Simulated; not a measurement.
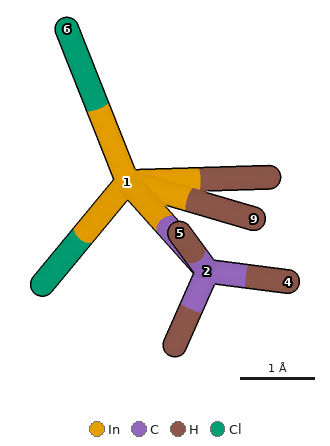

**Figure 1.** The input geometry (stick view, seen at a tilt; atoms are numbered from 1 in the order of the input). Sticks mark near contacts.

# Molecular dynamics, with input and output: CH5Cl2In (part 1 of 5)

System: CH5Cl2In.
Method: RKS B3LYP-D4/def2-SVP.

It belongs to a series of runs on one base structure; here: dynamics from the highest image of the converged band. Figures and captions count atoms from 1; the log counts them from 0 in places.

**Input file**
```yaml
crystal:
  periodic: [false, false, false]
  atoms:
    - { symbol: In, position_ang: [-0.087003, -0.405228, 0.023174] }
    - { symbol: C, position_ang: [-0.049664, -0.042876, 2.371127] }
    - { symbol: H, position_ang: [-1.02308, 0.437424, 2.55065] }
    - { symbol: H, position_ang: [0.095313, -0.792008, 3.174551] }
    - { symbol: H, position_ang: [0.776639, 0.67866, 2.462135] }
    - { symbol: Cl, position_ang: [1.892975, 0.28083, -1.028251] }
    - { symbol: Cl, position_ang: [-2.218403, -0.088595, -0.900074] }
    - { symbol: H, position_ang: [0.088562, -2.172143, 0.859744] }
    - { symbol: H, position_ang: [0.052464, -1.363365, 1.616545] }
basis:
  gaussian: { orbitals: def2-SVP }
hamiltonian:
  xc: b3lyp
  dispersion: d4
md:
  timestep: 0.5
  n_steps: 200
  ensemble: nve
  temperature: 300.0
  initial_velocities: maxwell_boltzmann
  seed: 11343
```

Run on 2 threads of AMD EPYC (Zen 5), 32 GiB of memory available, shared host.

Command:
```bash
dft run input.yaml --threads 2 --pin off --max-ram 3072MiB --backend cpu --events-out ev --progress --plain --runs-dir out
```

**The program's output**
```
Engine: dft, x86_64-unknown-linux-gnu
Functional definition: B3LYP
  parameter a0 = 0.2
  parameter ax = 0.72
  parameter ac = 0.81
  exchange = (1 - a0 - ax)*slater_x + ax*b88_x + a0*exact_x
  correlation = (1 - ac)*vwn_rpa_c + ac*lyp_c
1142 factors; integrals over basis functions are off by at most 3.8e-4 eV
mean field evaluation 1: about -31325.1584 eV, gradient 5.0e1 eV
mean field evaluation 2: about -31317.6864 eV, gradient 6.8e1 eV
mean field evaluation 4: about -31331.6350 eV, gradient 2.4e0 eV
mean field evaluation 8: about -31331.6629 eV, gradient 3.0e-2 eV
mean field evaluation 16: about -31331.6629 eV, gradient 2.5e-5 eV
mean field -31331.66290984 eV, -1151.4173745727 hartree, gradient 2.5e-5 eV, S^2 0.000000; 0 other end points of the search recorded, 0 dependent functions left out
the calculation of the forces begins
reference -31331.66318481 eV, -1151.4173846778 hartree; 33, 33 occupied and 68, 68 virtual orbitals, 1142 factors
md step     0: t =     0.00 fs  T =   300.0 K  F+E_penalty+E_count = -31331.98575144 eV  E_kin = 0.271446 eV  conserved = -31331.71430544 eV  (26 SCF iters)
these checks for a lower state are left out or cut short: starts, cluster_reference, orbital_swaps, neighbouring_geometries, increment
1142 factors; integrals over basis functions are off by at most 3.8e-4 eV
mean field -31331.65930943 eV, -1151.4172422601 hartree, gradient 1.7e-5 eV, S^2 0.000000; 0 other end points of the search recorded, 0 dependent functions left out
the calculation of the forces begins
reference -31331.65958459 eV, -1151.4172523720 hartree; 33, 33 occupied and 68, 68 virtual orbitals, 1142 factors
md step     1: t =     0.50 fs  T =   295.9 K  F+E_penalty+E_count = -31331.98191321 eV  E_kin = 0.267700 eV  conserved = -31331.71421297 eV  (30 SCF iters, 3 dispersion substeps)
[... from here on the SCF iterations and repeated set-up lines of each step are left out, up to the last step ...]
md step     2: t =     1.00 fs  T =   284.4 K  F+E_penalty+E_count = -31331.97136579 eV  E_kin = 0.257341 eV  conserved = -31331.71402521 eV  (31 SCF iters, 3 dispersion substeps)
md step     3: t =     1.50 fs  T =   268.7 K  F+E_penalty+E_count = -31331.95695468 eV  E_kin = 0.243151 eV  conserved = -31331.71380330 eV  (31 SCF iters, 3 dispersion substeps)
md step     4: t =     2.00 fs  T =   252.5 K  F+E_penalty+E_count = -31331.94209647 eV  E_kin = 0.228485 eV  conserved = -31331.71361124 eV  (25 SCF iters, 3 dispersion substeps)
md step     5: t =     2.50 fs  T =   239.0 K  F+E_penalty+E_count = -31331.92977396 eV  E_kin = 0.216276 eV  conserved = -31331.71349817 eV  (25 SCF iters, 3 dispersion substeps)
md step     6: t =     3.00 fs  T =   230.2 K  F+E_penalty+E_count = -31331.92175299 eV  E_kin = 0.208266 eV  conserved = -31331.71348725 eV  (25 SCF iters, 3 dispersion substeps)
md step     7: t =     3.50 fs  T =   226.2 K  F+E_penalty+E_count = -31331.91820912 eV  E_kin = 0.204638 eV  conserved = -31331.71357139 eV  (25 SCF iters, 3 dispersion substeps)
md step     8: t =     4.00 fs  T =   225.6 K  F+E_penalty+E_count = -31331.91783184 eV  E_kin = 0.204114 eV  conserved = -31331.71371808 eV  (25 SCF iters, 3 dispersion substeps)
md step     9: t =     4.50 fs  T =   226.0 K  F+E_penalty+E_count = -31331.91833418 eV  E_kin = 0.204454 eV  conserved = -31331.71387986 eV  (25 SCF iters, 3 dispersion substeps)
md step    10: t =     5.00 fs  T =   224.6 K  F+E_penalty+E_count = -31331.91720822 eV  E_kin = 0.203203 eV  conserved = -31331.71400518 eV  (25 SCF iters, 3 dispersion substeps)
md step    11: t =     5.50 fs  T =   219.4 K  F+E_penalty+E_count = -31331.91255153 eV  E_kin = 0.198504 eV  conserved = -31331.71404708 eV  (25 SCF iters, 3 dispersion substeps)
md step    12: t =     6.00 fs  T =   209.8 K  F+E_penalty+E_count = -31331.90380557 eV  E_kin = 0.189831 eV  conserved = -31331.71397452 eV  (25 SCF iters, 3 dispersion substeps)
md step    13: t =     6.50 fs  T =   197.2 K  F+E_penalty+E_count = -31331.89222531 eV  E_kin = 0.178439 eV  conserved = -31331.71378626 eV  (25 SCF iters, 3 dispersion substeps)
md step    14: t =     7.00 fs  T =   184.9 K  F+E_penalty+E_count = -31331.88086416 eV  E_kin = 0.167342 eV  conserved = -31331.71352261 eV  (25 SCF iters, 3 dispersion substeps)
md step    15: t =     7.50 fs  T =   177.6 K  F+E_penalty+E_count = -31331.87391284 eV  E_kin = 0.160652 eV  conserved = -31331.71326133 eV  (25 SCF iters, 3 dispersion substeps)
md step    16: t =     8.00 fs  T =   179.5 K  F+E_penalty+E_count = -31331.87548798 eV  E_kin = 0.162402 eV  conserved = -31331.71308606 eV  (25 SCF iters, 3 dispersion substeps)
md step    17: t =     8.50 fs  T =   193.8 K  F+E_penalty+E_count = -31331.88836350 eV  E_kin = 0.175325 eV  conserved = -31331.71303850 eV  (30 SCF iters, 3 dispersion substeps)
md step    18: t =     9.00 fs  T =   221.3 K  F+E_penalty+E_count = -31331.91335607 eV  E_kin = 0.200269 eV  conserved = -31331.71308694 eV  (30 SCF iters, 3 dispersion substeps)
md step    19: t =     9.50 fs  T =   261.6 K  F+E_penalty+E_count = -31331.94982393 eV  E_kin = 0.236687 eV  conserved = -31331.71313733 eV  (27 SCF iters, 3 dispersion substeps)
md step    20: t =    10.00 fs  T =   313.9 K  F+E_penalty+E_count = -31331.99711356 eV  E_kin = 0.284032 eV  conserved = -31331.71308136 eV  (30 SCF iters, 3 dispersion substeps)
md step    21: t =    10.50 fs  T =   379.5 K  F+E_penalty+E_count = -31332.05625340 eV  E_kin = 0.343404 eV  conserved = -31331.71284948 eV  (30 SCF iters, 3 dispersion substeps)
md step    22: t =    11.00 fs  T =   462.7 K  F+E_penalty+E_count = -31332.13109236 eV  E_kin = 0.418643 eV  conserved = -31331.71244937 eV  (29 SCF iters, 3 dispersion substeps)
md step    23: t =    11.50 fs  T =   570.6 K  F+E_penalty+E_count = -31332.22828511 eV  E_kin = 0.516289 eV  conserved = -31331.71199656 eV  (29 SCF iters, 3 dispersion substeps)
md step    24: t =    12.00 fs  T =   711.6 K  F+E_penalty+E_count = -31332.35566600 eV  E_kin = 0.643912 eV  conserved = -31331.71175421 eV  (29 SCF iters, 3 dispersion substeps)
md step    25: t =    12.50 fs  T =   891.1 K  F+E_penalty+E_count = -31332.51845178 eV  E_kin = 0.806266 eV  conserved = -31331.71218617 eV  (29 SCF iters, 3 dispersion substeps)
md step    26: t =    13.00 fs  T =  1103.7 K  F+E_penalty+E_count = -31332.71259113 eV  E_kin = 0.998607 eV  conserved = -31331.71398386 eV  (28 SCF iters, 3 dispersion substeps)
md step    27: t =    13.50 fs  T =  1323.2 K  F+E_penalty+E_count = -31332.91515984 eV  E_kin = 1.197236 eV  conserved = -31331.71792402 eV  (28 SCF iters, 3 dispersion substeps)
md step    28: t =    14.00 fs  T =  1492.4 K  F+E_penalty+E_count = -31333.07459154 eV  E_kin = 1.350386 eV  conserved = -31331.72420592 eV  (28 SCF iters, 3 dispersion substeps)
md step    29: t =    14.50 fs  T =  1526.2 K  F+E_penalty+E_count = -31333.11168160 eV  E_kin = 1.380931 eV  conserved = -31331.73075109 eV  (28 SCF iters, 3 dispersion substeps)
md step    30: t =    15.00 fs  T =  1354.1 K  F+E_penalty+E_count = -31332.95636311 eV  E_kin = 1.225217 eV  conserved = -31331.73114596 eV  (28 SCF iters, 3 dispersion substeps)
md step    31: t =    15.50 fs  T =  1020.3 K  F+E_penalty+E_count = -31332.64168438 eV  E_kin = 0.923175 eV  conserved = -31331.71850890 eV  (30 SCF iters, 3 dispersion substeps)
md step    32: t =    16.00 fs  T =   751.4 K  F+E_penalty+E_count = -31332.38140545 eV  E_kin = 0.679915 eV  conserved = -31331.70149036 eV  (29 SCF iters, 3 dispersion substeps)
md step    33: t =    16.50 fs  T =   796.5 K  F+E_penalty+E_count = -31332.42373449 eV  E_kin = 0.720680 eV  conserved = -31331.70305422 eV  (29 SCF iters, 3 dispersion substeps)
md step    34: t =    17.00 fs  T =  1134.1 K  F+E_penalty+E_count = -31332.74704413 eV  E_kin = 1.026188 eV  conserved = -31331.72085646 eV  (29 SCF iters, 3 dispersion substeps)
md step    35: t =    17.50 fs  T =  1500.8 K  F+E_penalty+E_count = -31333.08974752 eV  E_kin = 1.357921 eV  conserved = -31331.73182644 eV  (28 SCF iters, 3 dispersion substeps)
md step    36: t =    18.00 fs  T =  1691.2 K  F+E_penalty+E_count = -31333.26045147 eV  E_kin = 1.530241 eV  conserved = -31331.73021095 eV  (28 SCF iters, 3 dispersion substeps)
md step    37: t =    18.50 fs  T =  1683.3 K  F+E_penalty+E_count = -31333.24678164 eV  E_kin = 1.523122 eV  conserved = -31331.72365951 eV  (27 SCF iters, 3 dispersion substeps)
md step    38: t =    19.00 fs  T =  1553.6 K  F+E_penalty+E_count = -31333.12376502 eV  E_kin = 1.405749 eV  conserved = -31331.71801645 eV  (27 SCF iters, 3 dispersion substeps)
md step    39: t =    19.50 fs  T =  1382.8 K  F+E_penalty+E_count = -31332.96600032 eV  E_kin = 1.251220 eV  conserved = -31331.71478037 eV  (27 SCF iters, 3 dispersion substeps)
md step    40: t =    20.00 fs  T =  1221.6 K  F+E_penalty+E_count = -31332.81871784 eV  E_kin = 1.105288 eV  conserved = -31331.71342939 eV  (27 SCF iters, 3 dispersion substeps)
md step    41: t =    20.50 fs  T =  1092.2 K  F+E_penalty+E_count = -31332.70134475 eV  E_kin = 0.988268 eV  conserved = -31331.71307677 eV  (28 SCF iters, 3 dispersion substeps)
md step    42: t =    21.00 fs  T =  1001.2 K  F+E_penalty+E_count = -31332.61895213 eV  E_kin = 0.905883 eV  conserved = -31331.71306889 eV  (29 SCF iters, 3 dispersion substeps)
md step    43: t =    21.50 fs  T =   948.7 K  F+E_penalty+E_count = -31332.57148889 eV  E_kin = 0.858425 eV  conserved = -31331.71306354 eV  (28 SCF iters, 3 dispersion substeps)
md step    44: t =    22.00 fs  T =   934.8 K  F+E_penalty+E_count = -31332.55881470 eV  E_kin = 0.845866 eV  conserved = -31331.71294902 eV  (29 SCF iters, 3 dispersion substeps)
md step    45: t =    22.50 fs  T =   961.1 K  F+E_penalty+E_count = -31332.58235866 eV  E_kin = 0.869598 eV  conserved = -31331.71276050 eV  (29 SCF iters, 3 dispersion substeps)
md step    46: t =    23.00 fs  T =  1030.0 K  F+E_penalty+E_count = -31332.64460100 eV  E_kin = 0.931981 eV  conserved = -31331.71261954 eV  (29 SCF iters, 3 dispersion substeps)
md step    47: t =    23.50 fs  T =  1143.4 K  F+E_penalty+E_count = -31332.74725006 eV  E_kin = 1.034552 eV  conserved = -31331.71269763 eV  (29 SCF iters, 3 dispersion substeps)
md step    48: t =    24.00 fs  T =  1299.1 K  F+E_penalty+E_count = -31332.88863639 eV  E_kin = 1.175429 eV  conserved = -31331.71320762 eV  (29 SCF iters, 3 dispersion substeps)
md step    49: t =    24.50 fs  T =  1487.8 K  F+E_penalty+E_count = -31333.06056795 eV  E_kin = 1.346153 eV  conserved = -31331.71441519 eV  (30 SCF iters, 3 dispersion substeps)
md step    50: t =    25.00 fs  T =  1688.7 K  F+E_penalty+E_count = -31333.24463726 eV  E_kin = 1.527995 eV  conserved = -31331.71664229 eV  (30 SCF iters, 3 dispersion substeps)
md step    51: t =    25.50 fs  T =  1865.6 K  F+E_penalty+E_count = -31333.40816715 eV  E_kin = 1.688020 eV  conserved = -31331.72014761 eV  (29 SCF iters, 3 dispersion substeps)
md step    52: t =    26.00 fs  T =  1964.4 K  F+E_penalty+E_count = -31333.50204592 eV  E_kin = 1.777421 eV  conserved = -31331.72462497 eV  (29 SCF iters, 3 dispersion substeps)
md step    53: t =    26.50 fs  T =  1923.3 K  F+E_penalty+E_count = -31333.46835327 eV  E_kin = 1.740253 eV  conserved = -31331.72810030 eV  (29 SCF iters, 3 dispersion substeps)
md step    54: t =    27.00 fs  T =  1709.3 K  F+E_penalty+E_count = -31333.27282874 eV  E_kin = 1.546635 eV  conserved = -31331.72619371 eV  (28 SCF iters, 3 dispersion substeps)
md step    55: t =    27.50 fs  T =  1382.2 K  F+E_penalty+E_count = -31332.96641425 eV  E_kin = 1.250627 eV  conserved = -31331.71578747 eV  (28 SCF iters, 3 dispersion substeps)
md step    56: t =    28.00 fs  T =  1118.5 K  F+E_penalty+E_count = -31332.71602348 eV  E_kin = 1.012063 eV  conserved = -31331.70396060 eV  (29 SCF iters, 3 dispersion substeps)
md step    57: t =    28.50 fs  T =  1093.3 K  F+E_penalty+E_count = -31332.69367641 eV  E_kin = 0.989283 eV  conserved = -31331.70439300 eV  (28 SCF iters, 3 dispersion substeps)
md step    58: t =    29.00 fs  T =  1302.4 K  F+E_penalty+E_count = -31332.89428801 eV  E_kin = 1.178450 eV  conserved = -31331.71583830 eV  (29 SCF iters, 3 dispersion substeps)
md step    59: t =    29.50 fs  T =  1576.4 K  F+E_penalty+E_count = -31333.15100538 eV  E_kin = 1.426315 eV  conserved = -31331.72469043 eV  (30 SCF iters, 3 dispersion substeps)
md step    60: t =    30.00 fs  T =  1759.8 K  F+E_penalty+E_count = -31333.31808551 eV  E_kin = 1.592288 eV  conserved = -31331.72579727 eV  (30 SCF iters, 3 dispersion substeps)
md step    61: t =    30.50 fs  T =  1806.2 K  F+E_penalty+E_count = -31333.35702345 eV  E_kin = 1.634271 eV  conserved = -31331.72275260 eV  (30 SCF iters, 3 dispersion substeps)
md step    62: t =    31.00 fs  T =  1744.0 K  F+E_penalty+E_count = -31333.29731722 eV  E_kin = 1.578042 eV  conserved = -31331.71927510 eV  (30 SCF iters, 3 dispersion substeps)
md step    63: t =    31.50 fs  T =  1620.6 K  F+E_penalty+E_count = -31333.18306316 eV  E_kin = 1.466393 eV  conserved = -31331.71667012 eV  (29 SCF iters, 3 dispersion substeps)
md step    64: t =    32.00 fs  T =  1475.8 K  F+E_penalty+E_count = -31333.05025838 eV  E_kin = 1.335343 eV  conserved = -31331.71491578 eV  (29 SCF iters, 3 dispersion substeps)
md step    65: t =    32.50 fs  T =  1338.1 K  F+E_penalty+E_count = -31332.92447417 eV  E_kin = 1.210756 eV  conserved = -31331.71371800 eV  (29 SCF iters, 3 dispersion substeps)
md step    66: t =    33.00 fs  T =  1227.8 K  F+E_penalty+E_count = -31332.82381100 eV  E_kin = 1.110920 eV  conserved = -31331.71289128 eV  (29 SCF iters, 3 dispersion substeps)
md step    67: t =    33.50 fs  T =  1158.7 K  F+E_penalty+E_count = -31332.76080168 eV  E_kin = 1.048441 eV  conserved = -31331.71236053 eV  (29 SCF iters, 3 dispersion substeps)
md step    68: t =    34.00 fs  T =  1139.7 K  F+E_penalty+E_count = -31332.74327778 eV  E_kin = 1.031186 eV  conserved = -31331.71209225 eV  (29 SCF iters, 3 dispersion substeps)
md step    69: t =    34.50 fs  T =  1175.1 K  F+E_penalty+E_count = -31332.77530819 eV  E_kin = 1.063226 eV  conserved = -31331.71208231 eV  (29 SCF iters, 3 dispersion substeps)
md step    70: t =    35.00 fs  T =  1265.7 K  F+E_penalty+E_count = -31332.85758926 eV  E_kin = 1.145215 eV  conserved = -31331.71237385 eV  (28 SCF iters, 3 dispersion substeps)
md step    71: t =    35.50 fs  T =  1407.4 K  F+E_penalty+E_count = -31332.98653178 eV  E_kin = 1.273450 eV  conserved = -31331.71308209 eV  (30 SCF iters, 3 dispersion substeps)
md step    72: t =    36.00 fs  T =  1588.8 K  F+E_penalty+E_count = -31333.15194294 eV  E_kin = 1.437533 eV  conserved = -31331.71440971 eV  (30 SCF iters, 3 dispersion substeps)
md step    73: t =    36.50 fs  T =  1787.5 K  F+E_penalty+E_count = -31333.33399204 eV  E_kin = 1.617350 eV  conserved = -31331.71664216 eV  (30 SCF iters, 3 dispersion substeps)
md step    74: t =    37.00 fs  T =  1967.1 K  F+E_penalty+E_count = -31333.49994118 eV  E_kin = 1.779893 eV  conserved = -31331.72004845 eV  (30 SCF iters, 3 dispersion substeps)
md step    75: t =    37.50 fs  T =  2075.1 K  F+E_penalty+E_count = -31333.60204544 eV  E_kin = 1.877632 eV  conserved = -31331.72441318 eV  (30 SCF iters, 3 dispersion substeps)
md step    76: t =    38.00 fs  T =  2051.2 K  F+E_penalty+E_count = -31333.58393180 eV  E_kin = 1.855953 eV  conserved = -31331.72797894 eV  (27 SCF iters, 3 dispersion substeps)
md step    77: t =    38.50 fs  T =  1861.0 K  F+E_penalty+E_count = -31333.41043038 eV  E_kin = 1.683879 eV  conserved = -31331.72655130 eV  (30 SCF iters, 3 dispersion substeps)
md step    78: t =    39.00 fs  T =  1559.7 K  F+E_penalty+E_count = -31333.12785218 eV  E_kin = 1.411289 eV  conserved = -31331.71656303 eV  (29 SCF iters, 3 dispersion substeps)
md step    79: t =    39.50 fs  T =  1323.9 K  F+E_penalty+E_count = -31332.90193035 eV  E_kin = 1.197892 eV  conserved = -31331.70403852 eV  (29 SCF iters, 3 dispersion substeps)
md step    80: t =    40.00 fs  T =  1342.7 K  F+E_penalty+E_count = -31332.91814103 eV  E_kin = 1.214887 eV  conserved = -31331.70325422 eV  (24 SCF iters, 3 dispersion substeps)
md step    81: t =    40.50 fs  T =  1627.7 K  F+E_penalty+E_count = -31333.18781208 eV  E_kin = 1.472779 eV  conserved = -31331.71503293 eV  (29 SCF iters, 3 dispersion substeps)
md step    82: t =    41.00 fs  T =  2002.2 K  F+E_penalty+E_count = -31333.53719049 eV  E_kin = 1.811649 eV  conserved = -31331.72554148 eV  (29 SCF iters, 3 dispersion substeps)
md step    83: t =    41.50 fs  T =  2283.5 K  F+E_penalty+E_count = -31333.79415175 eV  E_kin = 2.066127 eV  conserved = -31331.72802490 eV  (29 SCF iters, 3 dispersion substeps)
md step    84: t =    42.00 fs  T =  2400.2 K  F+E_penalty+E_count = -31333.89723426 eV  E_kin = 2.171777 eV  conserved = -31331.72545699 eV  (28 SCF iters, 3 dispersion substeps)
md step    85: t =    42.50 fs  T =  2370.8 K  F+E_penalty+E_count = -31333.86689513 eV  E_kin = 2.145169 eV  conserved = -31331.72172563 eV  (29 SCF iters, 3 dispersion substeps)
md step    86: t =    43.00 fs  T =  2245.4 K  F+E_penalty+E_count = -31333.75016646 eV  E_kin = 2.031668 eV  conserved = -31331.71849844 eV  (29 SCF iters, 3 dispersion substeps)
md step    87: t =    43.50 fs  T =  2073.5 K  F+E_penalty+E_count = -31333.59228967 eV  E_kin = 1.876177 eV  conserved = -31331.71611240 eV  (29 SCF iters, 3 dispersion substeps)
md step    88: t =    44.00 fs  T =  1894.4 K  F+E_penalty+E_count = -31333.42863558 eV  E_kin = 1.714117 eV  conserved = -31331.71451852 eV  (28 SCF iters, 3 dispersion substeps)
md step    89: t =    44.50 fs  T =  1735.1 K  F+E_penalty+E_count = -31333.28350772 eV  E_kin = 1.569947 eV  conserved = -31331.71356114 eV  (29 SCF iters, 3 dispersion substeps)
md step    90: t =    45.00 fs  T =  1611.7 K  F+E_penalty+E_count = -31333.17133793 eV  E_kin = 1.458341 eV  conserved = -31331.71299658 eV  (29 SCF iters, 3 dispersion substeps)
md step    91: t =    45.50 fs  T =  1533.8 K  F+E_penalty+E_count = -31333.10041340 eV  E_kin = 1.387793 eV  conserved = -31331.71262057 eV  (29 SCF iters, 3 dispersion substeps)
md step    92: t =    46.00 fs  T =  1507.5 K  F+E_penalty+E_count = -31333.07636351 eV  E_kin = 1.363998 eV  conserved = -31331.71236576 eV  (29 SCF iters, 3 dispersion substeps)
md step    93: t =    46.50 fs  T =  1537.1 K  F+E_penalty+E_count = -31333.10306906 eV  E_kin = 1.390764 eV  conserved = -31331.71230475 eV  (29 SCF iters, 3 dispersion substeps)
md step    94: t =    47.00 fs  T =  1623.4 K  F+E_penalty+E_count = -31333.18151006 eV  E_kin = 1.468890 eV  conserved = -31331.71261987 eV  (29 SCF iters, 3 dispersion substeps)
md step    95: t =    47.50 fs  T =  1761.0 K  F+E_penalty+E_count = -31333.30696556 eV  E_kin = 1.593382 eV  conserved = -31331.71358350 eV  (27 SCF iters, 3 dispersion substeps)
md step    96: t =    48.00 fs  T =  1933.2 K  F+E_penalty+E_count = -31333.46465992 eV  E_kin = 1.749178 eV  conserved = -31331.71548164 eV  (29 SCF iters, 3 dispersion substeps)
md step    97: t =    48.50 fs  T =  2108.1 K  F+E_penalty+E_count = -31333.62593867 eV  E_kin = 1.907471 eV  conserved = -31331.71846774 eV  (29 SCF iters, 3 dispersion substeps)
md step    98: t =    49.00 fs  T =  2238.4 K  F+E_penalty+E_count = -31333.74761860 eV  E_kin = 2.025373 eV  conserved = -31331.72224545 eV  (29 SCF iters, 3 dispersion substeps)
md step    99: t =    49.50 fs  T =  2269.2 K  F+E_penalty+E_count = -31333.77867007 eV  E_kin = 2.053250 eV  conserved = -31331.72541958 eV  (28 SCF iters, 3 dispersion substeps)
md step   100: t =    50.00 fs  T =  2164.2 K  F+E_penalty+E_count = -31333.68320871 eV  E_kin = 1.958206 eV  conserved = -31331.72500319 eV  (28 SCF iters, 3 dispersion substeps)
md step   101: t =    50.50 fs  T =  1950.9 K  F+E_penalty+E_count = -31333.48353117 eV  E_kin = 1.765229 eV  conserved = -31331.71830229 eV  (29 SCF iters, 3 dispersion substeps)
md step   102: t =    51.00 fs  T =  1749.1 K  F+E_penalty+E_count = -31333.29110155 eV  E_kin = 1.582595 eV  conserved = -31331.70850648 eV  (29 SCF iters, 3 dispersion substeps)
md step   103: t =    51.50 fs  T =  1708.9 K  F+E_penalty+E_count = -31333.25167993 eV  E_kin = 1.546249 eV  conserved = -31331.70543071 eV  (29 SCF iters, 3 dispersion substeps)
```

The B3LYP-D4/def2-SVP dynamics run behind this (9 atoms in its input) took 3.7 min (wall time) on 2 threads of AMD EPYC 9R45 (Zen 5). The machine was shared, and the program was a development build.
